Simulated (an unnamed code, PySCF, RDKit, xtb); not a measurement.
# Which structure has the formula CH6Al2BF?, part 3 of 3

Only the formula CH6Al2BF is given. Aim: find the structure of lowest free energy at 298.15 K, then its properties.

xtb, the unnamed code and PySCF; isolated molecules. Earlier steps stand in the parts before.

## (14) Density, orbitals and dipole (PBE0/def2-TZVPD)

Contents of input.yaml:

```yaml
crystal:
  periodic: [false, false, false]
  atoms:
    - symbol: C
      position_ang: [-0.689605, 0.695257, 0.544730]
    - symbol: Al
      position_ang: [-0.085122, 1.848834, -1.109657]
    - symbol: Al
      position_ang: [1.194592, 0.586451, 0.961179]
    - symbol: B
      position_ang: [-0.491850, -0.758676, 0.282633]
    - symbol: F
      position_ang: [1.740263, 1.436131, -0.540838]
    - symbol: H
      position_ang: [-1.200266, -1.738263, 0.307779]
    - symbol: H
      position_ang: [0.744111, -1.081969, 0.076822]
    - symbol: H
      position_ang: [-1.637636, 1.077189, 0.955925]
    - symbol: H
      position_ang: [-0.328571, 3.398997, -0.840020]
    - symbol: H
      position_ang: [-0.221995, 1.191783, -2.550420]
    - symbol: H
      position_ang: [2.337153, 0.389573, 2.022983]
basis:
  gaussian:
    orbitals: def2-TZVPD
hamiltonian:
  xc: {name: PBE0}
output:
  forces: true
  orbitals: {seedname: orbitals}
```

Launch:

```sh
$ dft run input.yaml --threads 2 --pin off --max-ram 4350MiB --events-out events.jsonl --progress --plain --runs-dir runs
```

Log (excerpt; [...] marks lines left out):

```text
Warning: RAYON_NUM_THREADS=2 ignored (pool sized by the plan → 2); use --threads N
Functional definition: PBE0
  name "PBE0"
[...]
1430 factors; their error is unknown
[...]
mean field -17714.90225490 eV, -651.0106502754 hartree, gradient 4.2e-5 eV, S^2 0.000000; 0 other end points of the search recorded, 0 dependent functions left out
[...]
reference -17714.90230401 eV, -651.0106520802 hartree; 26, 26 occupied and 228, 228 virtual orbitals, 1430 factors
[...]
Atom 6 at     0.744111    -1.081969     0.076822 Å, force    -0.182578     0.100706     0.042171 eV/Å
Atom 7 at    -1.637636     1.077189     0.955925 Å, force     0.471243    -0.180256    -0.214191 eV/Å
Atom 8 at    -0.328571     3.398997    -0.840020 Å, force     0.031508    -0.091697    -0.037338 eV/Å
Atom 9 at    -0.221995     1.191783    -2.550420 Å, force     0.024590     0.053000     0.070133 eV/Å
Atom 10 at     2.337153     0.389573     2.022983 Å, force    -0.087168    -0.000487    -0.061575 eV/Å
Dipole moment:     0.108831    -0.208538     0.400288 e Å
```

Wall time 8.4 s (2 threads of Arm Neoverse V2, shared host); peak memory 0.81 GiB.

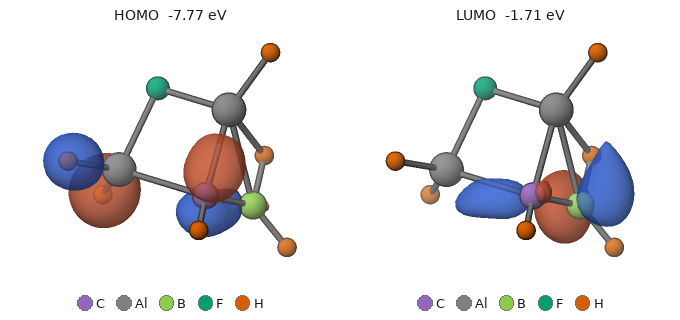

Frontier orbitals of this run, surfaces at ±0.2 Å^-3/2.

## (15) Frequencies after a tight-binding relaxation (GFN2-xTB)

Contents of start.xyz:

```xyz
11
c827a
C     -0.689605     0.695257     0.544730
Al    -0.085122     1.848834    -1.109657
Al     1.194592     0.586451     0.961179
B     -0.491850    -0.758676     0.282633
F      1.740263     1.436131    -0.540838
H     -1.200266    -1.738263     0.307779
H      0.744111    -1.081969     0.076822
H     -1.637636     1.077189     0.955925
H     -0.328571     3.398997    -0.840020
H     -0.221995     1.191783    -2.550420
H      2.337153     0.389573     2.022983
```

Launch:

```sh
$ xtb start.xyz --gfn 2 --ohess tight
```

Log (excerpt; [...] marks lines left out):

```text
[...]
         ::                     SUMMARY                     ::
         :::::::::::::::::::::::::::::::::::::::::::::::::::::
         :: total energy             -13.374027835542 Eh    ::
         :: gradient norm              0.000352554542 Eh/a0 ::
         :: HOMO-LUMO gap              3.367378409850 eV    ::
         ::.................................................::
         :: SCC energy               -13.472147817590 Eh    ::
         :: -> isotropic ES            0.079640150383 Eh    ::
         :: -> anisotropic ES          0.006972857894 Eh    ::
         :: -> anisotropic XC         -0.009050312496 Eh    ::
         :: -> dispersion             -0.006809765791 Eh    ::
         :: repulsion energy           0.098119982048 Eh    ::
         :: add. restraining           0.000000000000 Eh    ::
         :: total charge              -0.000000000000 e     ::
         :::::::::::::::::::::::::::::::::::::::::::::::::::::
[...]
          | TOTAL ENERGY              -13.374027835533 Eh   |
          | TOTAL ENTHALPY            -13.308294483932 Eh   |
          | TOTAL FREE ENERGY         -13.349785176902 Eh   |
          | GRADIENT NORM               0.000352727673 Eh/α |
[...]
```

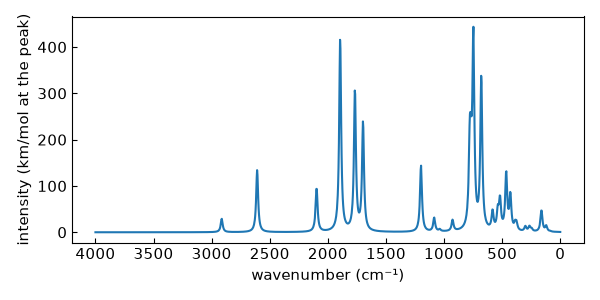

Harmonic infrared spectrum, unscaled, lines broadened by 10 cm⁻¹.

## (16) Electronic excitations (TD-B3LYP/def2-SVPD)

An in-house driver calls PySCF's response routines at TD-B3LYP/def2-SVPD; it has no typed input.

Log:

```text
coarse grid: 10232 points
cycle   1  E = -650.9358714613  dE =  1.670e-01  |g| = 6.546e-01  |ddm| = 4.115e+00
cycle   2  E = -650.8115928153  dE =  1.243e-01  |g| = 9.897e-01  |ddm| = 1.753e+00
cycle   3  E = -651.0332139664  dE = -2.216e-01  |g| = 7.269e-02  |ddm| = 1.024e+00
cycle   4  E = -651.0345121666  dE = -1.298e-03  |g| = 2.889e-02  |ddm| = 1.876e-01
cycle   5  E = -651.0347795656  dE = -2.674e-04  |g| = 6.903e-03  |ddm| = 5.743e-02
cycle   6  E = -651.0347970173  dE = -1.745e-05  |g| = 1.543e-03  |ddm| = 1.317e-02
cycle   7  E = -651.0347975525  dE = -5.351e-07  |g| = 6.259e-04  |ddm| = 2.725e-03
final grid: 90032 points
cycle   8  E = -651.1265850349  dE = -1.844e-05  |g| = 2.595e-03  |ddm| = 6.165e-02
cycle   9  E = -651.1265828657  dE =  2.169e-06  |g| = 3.792e-03  |ddm| = 7.715e-03
cycle  10  E = -651.1265866640  dE = -3.798e-06  |g| = 4.255e-04  |ddm| = 4.319e-03
cycle  11  E = -651.1265867132  dE = -4.927e-08  |g| = 1.314e-04  |ddm| = 8.633e-04
cycle  12  E = -651.1265867174  dE = -4.203e-09  |g| = 3.078e-05  |ddm| = 1.876e-04
cycle  13  E = -651.1265867176  dE = -2.001e-10  |g| = 1.274e-05  |ddm| = 5.674e-05
converged SCF energy = -651.1265867176

Static polarisability (au): isotropic 80.046, principal 68.678 82.786 88.675

Singlet excitations
state   eV       nm        f      main configurations
  1   4.7609    260.4   0.00152   H->L 0.90
  2   5.3375    232.3   0.01786   H-2->L 0.53, H-1->L 0.35, H->L 0.09
  3   5.5300    224.2   0.07877   H-1->L 0.56, H-2->L 0.39
  4   5.9170    209.5   0.02844   H->L+1 0.94
  5   6.3368    195.7   0.00931   H-1->L+1 0.96
  6   6.5145    190.3   0.03543   H->L+2 0.79, H-3->L 0.13
  7   6.5715    188.7   0.01445   H-3->L 0.75, H->L+2 0.14
  8   6.6066    187.7   0.00614   H-2->L+1 0.49, H->L+3 0.40

Triplet excitations (Tamm-Dancoff, eV): 4.1386 4.6545 5.1767
```

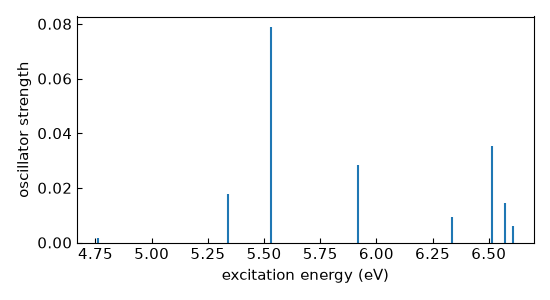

Vertical excitations as sticks.

The roots found:

| excited state | energy (eV) | strength |
| --- | --- | --- |
| 1 | 4.761 | 0.0015 |
| 2 | 5.338 | 0.0179 |
| 3 | 5.530 | 0.0788 |
| 4 | 5.917 | 0.0284 |
| 5 | 6.337 | 0.0093 |
| 6 | 6.514 | 0.0354 |
| 7 | 6.572 | 0.0144 |
| 8 | 6.607 | 0.0061 |

## (17) NMR shieldings (GIAO PBE0/pcSseg-1)

An in-house driver calls PySCF's response routines at GIAO PBE0/pcSseg-1; it has no typed input.

Log:

```text
coarse grid: 10232 points
cycle   1  E = -650.7793339029  dE =  1.956e-01  |g| = 6.250e-01  |ddm| = 2.988e+00
cycle   2  E = -650.7089139379  dE =  7.042e-02  |g| = 8.713e-01  |ddm| = 1.156e+00
cycle   3  E = -650.8619309761  dE = -1.530e-01  |g| = 5.700e-02  |ddm| = 7.420e-01
cycle   4  E = -650.8625849744  dE = -6.540e-04  |g| = 2.401e-02  |ddm| = 8.442e-02
cycle   5  E = -650.8627472756  dE = -1.623e-04  |g| = 5.151e-03  |ddm| = 3.166e-02
cycle   6  E = -650.8627559970  dE = -8.721e-06  |g| = 1.107e-03  |ddm| = 7.371e-03
final grid: 90032 points
cycle   7  E = -650.8950992440  dE = -1.310e-05  |g| = 5.882e-03  |ddm| = 1.593e-02
cycle   8  E = -650.8950885585  dE =  1.069e-05  |g| = 8.727e-03  |ddm| = 1.299e-02
cycle   9  E = -650.8951084854  dE = -1.993e-05  |g| = 6.994e-04  |ddm| = 7.595e-03
cycle  10  E = -650.8951086058  dE = -1.203e-07  |g| = 1.542e-04  |ddm| = 7.913e-04
cycle  11  E = -650.8951086112  dE = -5.429e-09  |g| = 4.159e-05  |ddm| = 1.677e-04
cycle  12  E = -650.8951086115  dE = -3.035e-10  |g| = 1.528e-05  |ddm| = 4.419e-05
converged SCF energy = -650.8951086115

GIAO shielding tensors (ppm)
atom      isotropic    diamagn.    paramagn.     s11        s22        s33       span
  0 C      102.583     264.331    -161.748     15.539     88.093    204.116    188.577
  1 Al     410.960     793.084    -382.124    347.749    427.855    457.276    109.527
  2 Al     443.161     795.613    -352.452    331.117    411.098    587.268    256.151
  3 B       48.641     197.223    -148.582    -50.120     70.954    125.090    175.209
  4 F      372.239     473.141    -100.902    295.191    388.582    432.943    137.752
  5 H       24.392      29.176      -4.784     21.039     25.261     26.875      5.836
  6 H       24.733      32.108      -7.374     18.146     26.407     29.647     11.500
  7 H       26.857      31.797      -4.940     25.508     26.560     28.502      2.994
  8 H       26.593      27.656      -1.063     23.960     24.579     31.241      7.281
  9 H       26.699      28.211      -1.512     24.310     24.392     31.395      7.085
 10 H       26.495      27.592      -1.097     22.920     23.999     32.566      9.646
```

Isotropic shieldings (absolute, not shifts):

| atoms | shielding (ppm) |
| --- | --- |
| C1 | 102.6 |
| Al2 | 411.0 |
| Al3 | 443.2 |
| B4 | 48.6 |
| F5 | 372.2 |
| H6 | 24.39 |
| H7 | 24.73 |
| H8 | 26.86 |
| H9 | 26.59 |
| H10 | 26.70 |
| H11 | 26.50 |

## (18) The cation at the same geometry (PBE0/def2-TZVPD)

Contents of input.yaml:

```yaml
crystal:
  periodic: [false, false, false]
  atoms:
    - {symbol: C, position_ang: [-0.689605, 0.695257, 0.544730]}
    - {symbol: Al, position_ang: [-0.085122, 1.848834, -1.109657]}
    - {symbol: Al, position_ang: [1.194592, 0.586451, 0.961179]}
    - {symbol: B, position_ang: [-0.491850, -0.758676, 0.282633]}
    - {symbol: F, position_ang: [1.740263, 1.436131, -0.540838]}
    - {symbol: H, position_ang: [-1.200266, -1.738263, 0.307779]}
    - {symbol: H, position_ang: [0.744111, -1.081969, 0.076822]}
    - {symbol: H, position_ang: [-1.637636, 1.077189, 0.955925]}
    - {symbol: H, position_ang: [-0.328571, 3.398997, -0.840020]}
    - {symbol: H, position_ang: [-0.221995, 1.191783, -2.550420]}
    - {symbol: H, position_ang: [2.337153, 0.389573, 2.022983]}
basis:
  gaussian:
    orbitals: def2-TZVPD
magnetization:
  spin_polarized: true
  initial_magnetization: 1
hamiltonian:
  xc: pbe0
total_charge: 1
```

Launch:

```sh
$ dft run input.yaml --threads 2 --pin off --max-ram 4350MiB --events-out events.jsonl --progress --plain --runs-dir runs
```

Log (excerpt; [...] marks lines left out):

```text
Warning: RAYON_NUM_THREADS=2 ignored (pool sized by the plan → 2); use --threads N
[... 2 set-up lines as earlier in the session ...]
[...]
1430 factors; their error is unknown
[...]
mean field -17705.27808043 eV, -650.6569683873 hartree, gradient 2.6e-5 eV, S^2 0.761778; 2 other end points of the search recorded, 0 dependent functions left out
reference -17705.27812179 eV, -650.6569699074 hartree; 26, 25 occupied and 228, 229 virtual orbitals, 1430 factors
Total energy: -17705.27812179 eV, -650.6569699074 hartree
```

Run time: 18 s. Hardware: 2 threads of Arm Neoverse V2, shared host; peak memory 0.94 GiB.

Difference from the parent: 9.62 eV.

## (19) The anion at the same geometry (PBE0/def2-TZVPD)

input.yaml, as its differences from that of step 18:

```diff
@@ -15,9 +15,6 @@
 basis:
-  gaussian:
-    orbitals: def2-TZVPD
-magnetization:
-  spin_polarized: true
-  initial_magnetization: 1
-hamiltonian:
-  xc: pbe0
-total_charge: 1
+  gaussian: {orbitals: def2-TZVPD}
+total_charge: -1
+hamiltonian: {xc: pbe0}
+magnetization: {spin_polarized: true, initial_magnetization: 1}
+scf: {lower_state_search: "off"}
```

Launch:

```sh
$ dft run input.yaml --threads 2 --pin off --max-ram 4350MiB --events-out events.jsonl --progress --plain --runs-dir runs
```

Log (excerpt; [...] marks lines left out):

```text
Warning: RAYON_NUM_THREADS=2 ignored (pool sized by the plan → 2); use --threads N
[... 2 set-up lines as earlier in the session ...]
[...]
1430 factors; their error is unknown
[...]
mean field -17715.12312389 eV, -651.0187670613 hartree, gradient 5.8e-6 eV, S^2 0.757302; 0 other end points of the search recorded, 0 dependent functions left out
reference -17715.12318213 eV, -651.0187692016 hartree; 27, 26 occupied and 227, 228 virtual orbitals, 1430 factors
Total energy: -17715.12318213 eV, -651.0187692016 hartree
Checks for a lower state left out: stability, starts, cluster_reference, orbital_swaps, neighbouring_geometries, increment
```

It took 9 s on 2 threads of Arm Neoverse V2, shared host; peak memory 0.86 GiB.

Parent less the species with the added electron: 0.22 eV.

## (20) The triplet at the same geometry (PBE0/def2-TZVPD)

input.yaml, as its differences from that of step 19:

```diff
@@ -16,5 +16,3 @@
   gaussian: {orbitals: def2-TZVPD}
-total_charge: -1
-hamiltonian: {xc: pbe0}
-magnetization: {spin_polarized: true, initial_magnetization: 1}
-scf: {lower_state_search: "off"}
+magnetization: {spin_polarized: true, initial_magnetization: 2}
+hamiltonian: {xc: {name: PBE0}}
```

Launch:

```sh
$ dft run input.yaml --threads 2 --pin off --max-ram 4350MiB --events-out events.jsonl --progress --plain --runs-dir runs
```

Log (excerpt; [...] marks lines left out):

```text
Warning: RAYON_NUM_THREADS=2 ignored (pool sized by the plan → 2); use --threads N
[... 2 set-up lines as earlier in the session ...]
[...]
1430 factors; their error is unknown
[...]
mean field -17710.79502110 eV, -650.8597122174 hartree, gradient 1.1e-5 eV, S^2 2.008533; 2 other end points of the search recorded, 0 dependent functions left out
reference -17710.79507676 eV, -650.8597142629 hartree; 27, 25 occupied and 227, 229 virtual orbitals, 1430 factors
Total energy: -17710.79507676 eV, -650.8597142629 hartree
```

It took 22 s on 2 threads of Arm Neoverse V2, shared host; peak memory 0.97 GiB.

It lies 4.11 eV above the singlet.

## (21) Summary of results

What follows sums up all 3 parts.

| quantity | value |
| --- | --- |
| lowest structure found | [H]1[BH][CH]2[AlH2][F][AlH]12 ‡, singlet, C1 |
| next finalist | [F][AlH]12[H][AlH]134[H][BH]3[CH]24 ‡, singlet, 2.6 kcal/mol higher in G |
| share at equilibrium, among the finalists | 98.7 % |
| funnel | 87 starts, 70 minima at GFN2-xTB, 19 screening runs, 5 rescued, 5 relaxed, 3 ranked |
| harmonic wavenumbers, lowest and highest (BLYP-D3(BJ)/def2-SVP) | 94 and 3092 cm⁻¹ |
| rotational constants, same geometry | 0.1423, 0.109, 0.0732 cm⁻¹ |
| dipole moment (PBE0/def2-TZVPD) | 2.23 D |
| HOMO energy (PBE0/def2-TZVPD) | -7.77 eV |
| LUMO energy (PBE0/def2-TZVPD) | -1.71 eV |
| HOMO–LUMO gap (PBE0/def2-TZVPD) | 6.06 eV |
| lowest excitation (TD-B3LYP/def2-SVPD) | 4.76 eV (f = 0.002) |
| strongest of the states computed, same level | 5.53 eV (f = 0.079) |
| lowest triplet excitation, same level, Tamm-Dancoff | 4.14 eV |
| vertical ionisation energy | 9.62 eV |
| vertical electron affinity | 0.22 eV |
| vertical triplet less singlet | +4.11 eV |

In words: The lowest structure found is `[H]1[BH][CH]2[AlH2][F][AlH]12` ‡. The margin, 2.6 kcal/mol, is modest. BLYP-D3(BJ)/def2-SVP, HF/def2-SVP and MP2/def2-SVP already put its bonding pattern lowest among the structures in one piece. The search is not exhaustive (a finite list of starts, one conformer a finalist), so a lower isomer can't be ruled out. Patterns outside the rules of the enumeration were met only by chance. The lowest isomer need not be the one that is made and kept in a bottle, which depends on barriers.

‡ marks the bonded skeleton alone, with all bonds drawn single: no Lewis structure was assigned that passes a check against the bond lengths.
